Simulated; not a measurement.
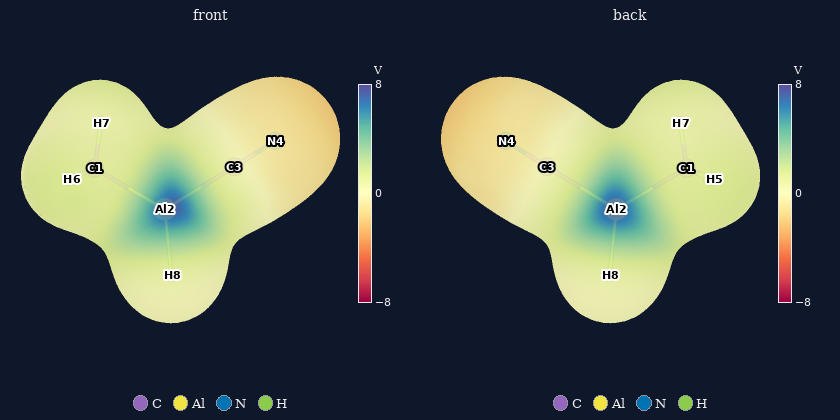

*C2H4AlN. The electrostatic potential painted on the density surface at 0.004 e/bohr³, seen from the front and from behind; red is negative and blue positive.*

Geometry: PBE0-D4/def2-TZVP.

Theory: RKS PBE0-D4/def2-TZVPP.

```xyz
8

C    -0.7079    1.0151   -0.3322
Al   -0.1418   -0.6832    0.4026
C     1.7029   -1.2348    0.1286
N     2.8008   -1.5482   -0.0412
H    -1.5270    0.8731   -1.0450
H    -1.0951    1.6687    0.4562
H     0.1004    1.5405   -0.8442
H    -1.0402   -1.6884    1.2195
```

Q: Where is the surface potential most negative and most positive?

A: The most negative region (about −2.0 V) lies over N4, the most positive (about +7.1 V) over Al2. N4 is a likely acceptor of a hydrogen bond.

Cost: the PBE0-D4/def2-TZVPP single point behind this (8 atoms in its input) took 2.5 s (wall time) on 2 threads of AMD EPYC 7R13. The host was shared, and the program was a development build.
